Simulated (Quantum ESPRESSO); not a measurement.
# Li2Se (antifluorite type): gap and tunnelling decay against the lattice constant, part 2 of 3

How does squeezing or stretching Li2Se (antifluorite type) change its quality as a tunnel barrier?

Quantum ESPRESSO 7.5; plane-wave DFT, PBE, GBRV ultrasoft pseudopotentials.

So far: Starting point; SCF with pw.x, a = 5.659 Å.

The structure was built from a prototype and need not be the compound's stable phase.

### 3. Complex bands with pwcond.x, a = 5.659 Å

Level of this step: complex band structure by pwcond; plane-wave DFT, PBE, GBRV ultrasoft pseudopotentials (Quantum ESPRESSO).

ikind = 0 solves one period of the crystal for all kz, real and complex, at each energy and k across. ewind and epsproj trim the two-dimensional plane-wave basis; nz1 sets the subslabs.

Input file a0.cbs.in:

```
&inputcond
  outdir = './out'
  prefixl = 'a0.scf'
  band_file = 'a0.cbs'
  ikind = 0
  ewind = 4.0
  epsproj = 1e-05
  nz1 = 7
  energy0 = 7.02
  denergy = -0.27
/
3
  0.00000000 0.00000000 1.00000000
  0.50000000 0.00000000 1.00000000
  0.50000000 0.50000000 1.00000000
31
```

Command:

```bash
$ OMP_NUM_THREADS=1 mpirun -n 4 pwcond.x -in a0.cbs.in > a0.cbs.out
```

What it wrote:

```text
[banner, memory and clock lines left out]
Program PWCOND v.7.5 starts

          URL

     ./out/a0.scf.save/

     IMPORTANT: XC functional enforced from input :
     Exchange-correlation= PBE
                           (   1   4   3   4   0   0   0)
     Any further DFT definition will be discarded
     Please, verify this is what you really want

     Reading collected, re-writing distributed wavefunctions

===== INPUT FILE containing the left lead =====

     GEOMETRY:

     lattice parameter (alat)  =       7.5618  a.u.
     the volume                =     611.4848 (a.u.)^3
     the cross section         =      57.1804 (a.u.)^2
     l of the unit cell        =       1.4142 (alat)
     number of atoms/cell      =            6
     number of atomic types    =            2

     crystal axes: (cart. coord. in units of alat)
               a(1) = (  1.0000  0.0000  0.0000 )
               a(2) = (  0.0000  1.0000  0.0000 )
               a(3) = (  0.0000  0.0000  1.4142 )

   Cartesian axes

     site n.     atom                  positions (alat units)
          1        Se     tau(  1)=(  0.0000  0.0000  1.4142  )
          2        Li     tau(  2)=(  0.5000  0.0000  0.3536  )
          3        Li     tau(  3)=(  0.0000  0.5000  0.3536  )
          4        Se     tau(  4)=(  0.5000  0.5000  0.7071  )
          5        Li     tau(  5)=(  0.5000  0.0000  1.0607  )
          6        Li     tau(  6)=(  0.0000  0.5000  1.0607  )

     nr1s                      =           32
     nr2s                      =           32
     nr3s                      =           45
     nr1sx                     =           32
     nr2sx                     =           32
     nr3sx                     =           45
     nr1                       =           36
     nr2                       =           36
     nr3                       =           50
     nr1x                      =           36
     nr2x                      =           36
     nr3x                      =           50

 _______________________________
  Radii of nonlocal spheres:

     type       ibeta     ang. mom.          radius (alat units)
       Se         1         0                    0.2391
       Se         2         0                    0.2391
       Se         3         1                    0.2391
       Se         4         1                    0.2391
       Se         5         2                    0.2391
       Se         6         2                    0.2391
       Li         1         0                    0.2666
       Li         2         0                    0.2666
       Li         3         0                    0.2666
       Li         4         1                    0.2666
       Li         5         1                    0.2666
----- General information -----

----- Complex band structure calculation -----

     nrx                       =           32
     nry                       =           32
     nz1                       =            7

     energy0               =         7.0E+00
     denergy               =        -2.7E-01
     nenergy               =         31
     ecut2d                =         4.0E+01
     ewind                 =         4.0E+00
     epsproj               =         1.0E-05

     number of k_|| points=    3
                       cryst. coord.
        k(    1) = (   0.0000000   0.0000000), wk =   0.3333333
        k(    2) = (   0.5000000   0.0000000), wk =   0.3333333
        k(    3) = (   0.5000000   0.5000000), wk =   0.3333333
----- Information about left lead -----

     nocros                   =           18
     noins                    =           54
     norb                     =           90
     norbf                    =           90
     nrz                      =           45

      iorb      type   ibeta   ang. mom.   m       position (alat)
        1        1       1        0        1   taunew(   1)=(  0.0000  0.0000  0.0000)
        2        1       2        0        1   taunew(   2)=(  0.0000  0.0000  0.0000)
        3        1       3        1        1   taunew(   3)=(  0.0000  0.0000  0.0000)
        4        1       3        1        2   taunew(   4)=(  0.0000  0.0000  0.0000)
        5        1       3        1        3   taunew(   5)=(  0.0000  0.0000  0.0000)
        6        1       4        1        1   taunew(   6)=(  0.0000  0.0000  0.0000)
        7        1       4        1        2   taunew(   7)=(  0.0000  0.0000  0.0000)
        8        1       4        1        3   taunew(   8)=(  0.0000  0.0000  0.0000)
        9        1       5        2        1   taunew(   9)=(  0.0000  0.0000  0.0000)
       10        1       5        2        2   taunew(  10)=(  0.0000  0.0000  0.0000)
       11        1       5        2        3   taunew(  11)=(  0.0000  0.0000  0.0000)
       12        1       5        2        4   taunew(  12)=(  0.0000  0.0000  0.0000)
       13        1       5        2        5   taunew(  13)=(  0.0000  0.0000  0.0000)
       14        1       6        2        1   taunew(  14)=(  0.0000  0.0000  0.0000)
       15        1       6        2        2   taunew(  15)=(  0.0000  0.0000  0.0000)
       16        1       6        2        3   taunew(  16)=(  0.0000  0.0000  0.0000)
       17        1       6        2        4   taunew(  17)=(  0.0000  0.0000  0.0000)
       18        1       6        2        5   taunew(  18)=(  0.0000  0.0000  0.0000)
       19        2       1        0        1   taunew(  19)=(  0.5000  0.0000  0.3536)
       20        2       2        0        1   taunew(  20)=(  0.5000  0.0000  0.3536)
       21        2       3        0        1   taunew(  21)=(  0.5000  0.0000  0.3536)
       22        2       4        1        1   taunew(  22)=(  0.5000  0.0000  0.3536)
       23        2       4        1        2   taunew(  23)=(  0.5000  0.0000  0.3536)
       24        2       4        1        3   taunew(  24)=(  0.5000  0.0000  0.3536)
       25        2       5        1        1   taunew(  25)=(  0.5000  0.0000  0.3536)
       26        2       5        1        2   taunew(  26)=(  0.5000  0.0000  0.3536)
       27        2       5        1        3   taunew(  27)=(  0.5000  0.0000  0.3536)
       28        2       1        0        1   taunew(  28)=(  0.0000  0.5000  0.3536)
       29        2       2        0        1   taunew(  29)=(  0.0000  0.5000  0.3536)
       30        2       3        0        1   taunew(  30)=(  0.0000  0.5000  0.3536)
       31        2       4        1        1   taunew(  31)=(  0.0000  0.5000  0.3536)
       32        2       4        1        2   taunew(  32)=(  0.0000  0.5000  0.3536)
       33        2       4        1        3   taunew(  33)=(  0.0000  0.5000  0.3536)
       34        2       5        1        1   taunew(  34)=(  0.0000  0.5000  0.3536)
       35        2       5        1        2   taunew(  35)=(  0.0000  0.5000  0.3536)
       36        2       5        1        3   taunew(  36)=(  0.0000  0.5000  0.3536)
       37        1       1        0        1   taunew(  37)=(  0.5000  0.5000  0.7071)
       38        1       2        0        1   taunew(  38)=(  0.5000  0.5000  0.7071)
       39        1       3        1        1   taunew(  39)=(  0.5000  0.5000  0.7071)
       40        1       3        1        2   taunew(  40)=(  0.5000  0.5000  0.7071)
       41        1       3        1        3   taunew(  41)=(  0.5000  0.5000  0.7071)
       42        1       4        1        1   taunew(  42)=(  0.5000  0.5000  0.7071)
       43        1       4        1        2   taunew(  43)=(  0.5000  0.5000  0.7071)
       44        1       4        1        3   taunew(  44)=(  0.5000  0.5000  0.7071)
       45        1       5        2        1   taunew(  45)=(  0.5000  0.5000  0.7071)
       46        1       5        2        2   taunew(  46)=(  0.5000  0.5000  0.7071)
       47        1       5        2        3   taunew(  47)=(  0.5000  0.5000  0.7071)
       48        1       5        2        4   taunew(  48)=(  0.5000  0.5000  0.7071)
       49        1       5        2        5   taunew(  49)=(  0.5000  0.5000  0.7071)
       50        1       6        2        1   taunew(  50)=(  0.5000  0.5000  0.7071)
       51        1       6        2        2   taunew(  51)=(  0.5000  0.5000  0.7071)
       52        1       6        2        3   taunew(  52)=(  0.5000  0.5000  0.7071)
       53        1       6        2        4   taunew(  53)=(  0.5000  0.5000  0.7071)
       54        1       6        2        5   taunew(  54)=(  0.5000  0.5000  0.7071)
       55        2       1        0        1   taunew(  55)=(  0.5000  0.0000  1.0607)
       56        2       2        0        1   taunew(  56)=(  0.5000  0.0000  1.0607)
       57        2       3        0        1   taunew(  57)=(  0.5000  0.0000  1.0607)
       58        2       4        1        1   taunew(  58)=(  0.5000  0.0000  1.0607)
       59        2       4        1        2   taunew(  59)=(  0.5000  0.0000  1.0607)
       60        2       4        1        3   taunew(  60)=(  0.5000  0.0000  1.0607)
       61        2       5        1        1   taunew(  61)=(  0.5000  0.0000  1.0607)
       62        2       5        1        2   taunew(  62)=(  0.5000  0.0000  1.0607)
       63        2       5        1        3   taunew(  63)=(  0.5000  0.0000  1.0607)
       64        2       1        0        1   taunew(  64)=(  0.0000  0.5000  1.0607)
       65        2       2        0        1   taunew(  65)=(  0.0000  0.5000  1.0607)
       66        2       3        0        1   taunew(  66)=(  0.0000  0.5000  1.0607)
       67        2       4        1        1   taunew(  67)=(  0.0000  0.5000  1.0607)
       68        2       4        1        2   taunew(  68)=(  0.0000  0.5000  1.0607)
       69        2       4        1        3   taunew(  69)=(  0.0000  0.5000  1.0607)
       70        2       5        1        1   taunew(  70)=(  0.0000  0.5000  1.0607)
       71        2       5        1        2   taunew(  71)=(  0.0000  0.5000  1.0607)
       72        2       5        1        3   taunew(  72)=(  0.0000  0.5000  1.0607)
       73        1       1        0        1   taunew(  73)=(  0.0000  0.0000  1.4142)
       74        1       2        0        1   taunew(  74)=(  0.0000  0.0000  1.4142)
       75        1       3        1        1   taunew(  75)=(  0.0000  0.0000  1.4142)
       76        1       3        1        2   taunew(  76)=(  0.0000  0.0000  1.4142)
       77        1       3        1        3   taunew(  77)=(  0.0000  0.0000  1.4142)
       78        1       4        1        1   taunew(  78)=(  0.0000  0.0000  1.4142)
       79        1       4        1        2   taunew(  79)=(  0.0000  0.0000  1.4142)
       80        1       4        1        3   taunew(  80)=(  0.0000  0.0000  1.4142)
       81        1       5        2        1   taunew(  81)=(  0.0000  0.0000  1.4142)
       82        1       5        2        2   taunew(  82)=(  0.0000  0.0000  1.4142)
       83        1       5        2        3   taunew(  83)=(  0.0000  0.0000  1.4142)
       84        1       5        2        4   taunew(  84)=(  0.0000  0.0000  1.4142)
       85        1       5        2        5   taunew(  85)=(  0.0000  0.0000  1.4142)
       86        1       6        2        1   taunew(  86)=(  0.0000  0.0000  1.4142)
       87        1       6        2        2   taunew(  87)=(  0.0000  0.0000  1.4142)
       88        1       6        2        3   taunew(  88)=(  0.0000  0.0000  1.4142)
       89        1       6        2        4   taunew(  89)=(  0.0000  0.0000  1.4142)
       90        1       6        2        5   taunew(  90)=(  0.0000  0.0000  1.4142)
 ngper, shell number =          177          27
 ngper, n2d =          177         131
---  E-Ef =    7.0200000  k =    0.0000000   0.0000000
---  ie =          1  ik =          1
 Nchannels of the left tip =            2
 Right moving states:
   k1(2pi/a)   k2(2pi/a)   E-Ef (eV)
   0.3741141  -0.0000000   7.0200000
   0.3741141  -0.0000000   7.0200000
 Left moving states:
   k1(2pi/a)   k2(2pi/a)   E-Ef (eV)
  -0.3741141   0.0000000   7.0200000
  -0.3741141   0.0000000   7.0200000

---  E-Ef =    6.7500000  k =    0.0000000   0.0000000
---  ie =          2  ik =          1
 Nchannels of the left tip =            2
 Right moving states:
   k1(2pi/a)   k2(2pi/a)   E-Ef (eV)
   0.3289862   0.0000000   6.7500000
   0.3289862   0.0000000   6.7500000
 Left moving states:
   k1(2pi/a)   k2(2pi/a)   E-Ef (eV)
  -0.3289862   0.0000000   6.7500000
  -0.3289862   0.0000000   6.7500000
[... further energies and points left out ...]
---  E-Ef =   -0.8100000  k =    0.5000000   0.5000000
---  ie =         30  ik =          3
 Nchannels of the left tip =            0
 Right moving states:
   k1(2pi/a)   k2(2pi/a)   E-Ef (eV)
 Left moving states:
   k1(2pi/a)   k2(2pi/a)   E-Ef (eV)

---  E-Ef =   -1.0800000  k =    0.5000000   0.5000000
---  ie =         31  ik =          3
 Nchannels of the left tip =            0
 Right moving states:
   k1(2pi/a)   k2(2pi/a)   E-Ef (eV)
 Left moving states:
   k1(2pi/a)   k2(2pi/a)   E-Ef (eV)

Note: The following floating-point exceptions are signalling: IEEE_UNDERFLOW_FLAG IEEE_DENORMAL
Note: The following floating-point exceptions are signalling: IEEE_UNDERFLOW_FLAG IEEE_DENORMAL
Note: The following floating-point exceptions are signalling: IEEE_UNDERFLOW_FLAG IEEE_DENORMAL
Note: The following floating-point exceptions are signalling: IEEE_UNDERFLOW_FLAG IEEE_DENORMAL
```

It took 90 s on 4 MPI ranks of Intel Xeon Platinum 8559C (Emerald Rapids), shared host; peak memory 0.32 GiB; 6 min of CPU time.

Numbers from this step:

- peak of the smallest κ at the zone centre: 0.288 Å⁻¹
- energy of the peak at the zone centre: 1.89 eV
- peak of the smallest κ at (1/2, 0): 0.44 Å⁻¹

K across = (0, 0) in the cell's reciprocal vectors; values within 0.0025 1/Å of each other count once, columns are sorted by size at each energy, a dash where no further value was kept. Table of Im kz of the slowest decaying states by energy, zero at the highest filled level of the SCF mesh:

| energy (eV) | decay 1 (Å⁻¹) | decay 2 (Å⁻¹) | decay 3 (Å⁻¹) |
| --- | --- | --- | --- |
| -1.08 | 0.722 | 1.39 | 1.61 |
| -0.27 | 0.648 | 1.33 | 1.55 |
| 0.00 | 0.013 | 0.621 | 1.31 |
| 0.81 | 0.239 | 0.326 | 0.53 |
| 1.62 | 0.284 | 0.399 | 0.413 |
| 2.43 | 0.231 | 0.282 | 0.421 |
| 3.51 | 0.21 | 0.397 | 0.915 |
| 4.32 | 0.34 | 0.76 | 1.14 |
| 5.13 | 0.089 | 0.231 | 0.515 |
| 6.21 | 0.19 | 0.939 | 1.17 |
| 7.02 | 0.187 | 0.409 | 0.851 |

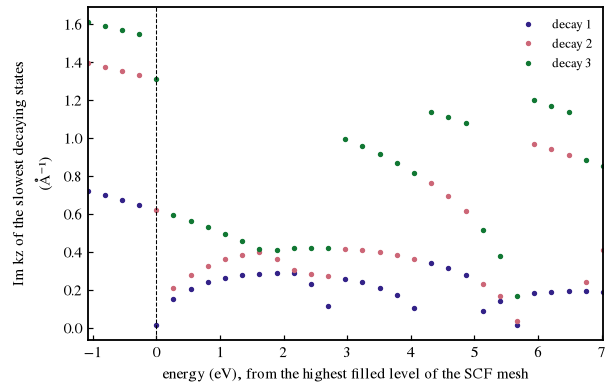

Im kz of the slowest decaying states against energy.

K across = (1/2, 0) in the cell's reciprocal vectors; values within 0.0025 1/Å of each other count once, columns are sorted by size at each energy, a dash where no further value was kept. Im kz of the slowest decaying states against energy, zero at the highest filled level of the SCF mesh:

| energy (eV) | decay 1 (Å⁻¹) | decay 2 (Å⁻¹) | decay 3 (Å⁻¹) |
| --- | --- | --- | --- |
| -1.08 | 0.619 | 1.47 | 1.65 |
| -0.27 | 0.226 | 0.579 | 1.39 |
| 0.00 | 0.281 | 0.64 | 1.36 |
| 0.81 | 0.375 | 0.699 | 1.27 |
| 1.62 | 0.421 | 0.692 | 1.17 |
| 2.43 | 0.439 | 0.656 | 1.05 |
| 3.51 | 0.427 | 0.573 | 0.879 |
| 4.32 | 0.386 | 0.483 | 0.715 |
| 5.13 | 0.299 | 0.356 | 0.485 |
| 6.21 | 0.233 | 1.31 | 1.60 |
| 7.02 | 0.118 | 0.339 | 1.28 |

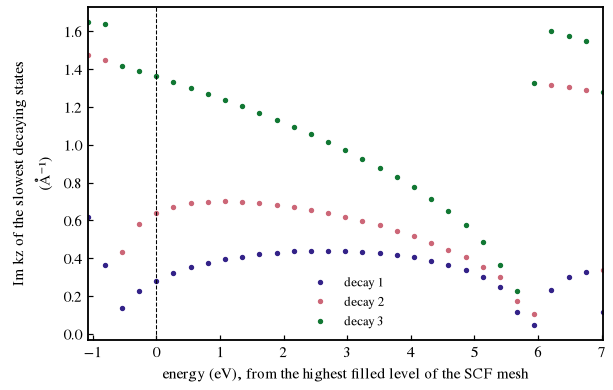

Im kz of the slowest decaying states against energy.

K across = (1/2, 1/2) in the cell's reciprocal vectors; values within 0.0025 1/Å of each other count once, columns are sorted by size at each energy, a dash where no further value was kept. Im kz of the slowest decaying states against energy, zero at the highest filled level of the SCF mesh:

| energy (eV) | decay 1 (Å⁻¹) | decay 2 (Å⁻¹) | decay 3 (Å⁻¹) |
| --- | --- | --- | --- |
| -1.08 | 0.317 | 0.499 | 1.64 |
| -0.54 | 0.351 | 0.587 | 1.62 |
| 0.00 | 0.357 | 0.635 | 1.59 |
| 0.27 | 0.353 | 0.649 | 1.58 |
| 0.81 | 0.333 | 0.665 | 1.55 |
| 1.35 | 0.298 | 0.668 | 1.52 |
| 2.16 | 0.209 | 0.653 | 1.48 |
| 2.70 | 0.078 | 0.633 | 1.45 |
| 3.24 | 0.604 | 1.41 | 1.68 |
| 3.78 | 0.567 | 1.37 | 1.63 |
| 4.59 | 0.495 | 1.31 | 1.56 |
| 5.13 | 0.432 | 1.27 | 1.51 |
| 5.67 | 0.064 | 0.351 | 1.22 |
| 6.48 | 0.068 | 0.14 | 1.15 |
| 7.02 | 1.09 | 1.33 | 1.48 |

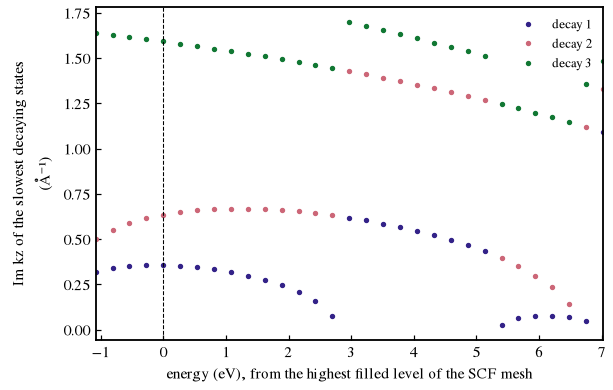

Im kz of the slowest decaying states, plotted against energy.

### 4. Self-consistent run, a = 5.839 Å

Input file a1.scf.in:

```
&control
  prefix = 'a1.scf'
  outdir = './out'
  pseudo_dir = './pseudo'
  calculation = 'scf'
  tprnfor = .true.
/
&system
  ibrav = 0
  nat = 6
  ntyp = 2
  ecutwfc = 40
  ecutrho = 200
  occupations = 'fixed'
  nbnd = 16
/
&electrons
  conv_thr = 1e-09
  mixing_beta = 0.6
  electron_maxstep = 120
/
ATOMIC_SPECIES
  Se  78.9710  se_pbe_v1.uspp.F.UPF
  Li  6.9400  li_pbe_v1.4.uspp.F.UPF
CELL_PARAMETERS angstrom
  4.12879649534825 0.00000000000000 0.00000000000000
  0.00000000000000 4.12879649534825 0.00000000000000
  0.00000000000000 0.00000000000000 5.83900000000000
ATOMIC_POSITIONS crystal
  Se  0.000000000000 0.000000000000 0.000000000000
  Li  0.500000000000 0.000000000000 0.250000000000
  Li  0.000000000000 0.500000000000 0.250000000000
  Se  0.500000000000 0.500000000000 0.500000000000
  Li  0.500000000000 0.000000000000 0.750000000000
  Li  0.000000000000 0.500000000000 0.750000000000
K_POINTS automatic
  6 6 4 0 0 0
```

Command:

```bash
$ OMP_NUM_THREADS=1 mpirun -n 4 pw.x -nk 4 -in a1.scf.in > a1.scf.out
```

What it wrote:

```text
[banner, memory and clock lines left out]
Program PWSCF v.7.5 starts
[...]
Message from routine setup:
[...]
number of electrons       =        24.00
     number of Kohn-Sham states=           16
     kinetic-energy cutoff     =      40.0000  Ry
     charge density cutoff     =     200.0000  Ry
[...]
number of k points=    30
[...]
Dense  grid:    32125 G-vectors     FFT dimensions: (  36,  36,  50)
[...]
Starting wfcs are   28 randomized atomic wfcs
[...]
estimated scf accuracy    <       0.15813684 Ry
[...]
estimated scf accuracy    <       0.01830727 Ry
[...]
estimated scf accuracy    <       0.00047261 Ry
[...]
estimated scf accuracy    <       0.00002712 Ry
[...]
estimated scf accuracy    <       0.00002891 Ry
[...]
estimated scf accuracy    <       0.00000069 Ry
[...]
estimated scf accuracy    <       0.00000002 Ry
[...]
estimated scf accuracy    <          1.6E-09 Ry
[...]
highest occupied, lowest unoccupied level (ev):     2.9038    5.8007
!    total energy              =    -145.64622838 Ry
     estimated scf accuracy    <          1.5E-10 Ry
[...]
one-electron contribution =     -31.44939851 Ry
     hartree contribution      =      18.14437731 Ry
     xc contribution           =     -73.44436656 Ry
     ewald contribution        =     -58.89684062 Ry
     convergence has been achieved in   9 iterations
[...]
Total force =     0.000001     Total SCF correction =     0.000002
[...]
```

Wall time 7.7 s (4 MPI ranks); peak memory 0.38 GiB; 30 s of CPU time.

Numbers from this step:

```
free energy                          : -1981.6179 eV
valence top, on the run's zero       : 2.904 eV
conduction bottom, on the run's zero : 5.801 eV
gap by band count                    : 2.897 eV
```

[end of part 2 of 3]

[Logs are printed without paths, hosts, clocks, repeated set-up lines and the standing remarks that a program may print on its own settings, such as how far it seeks lower states.]

[Hosts, paths, dates, database ids (printed as entryN), source tags and the programs' standing remarks are cut or masked in the printed files.]

[Maps of the electrostatic potential energy from the unnamed code leave out the sawtooth potential of an applied field or a dipole correction, so their vacuum need not be flat; planar profiles and work functions include it.]
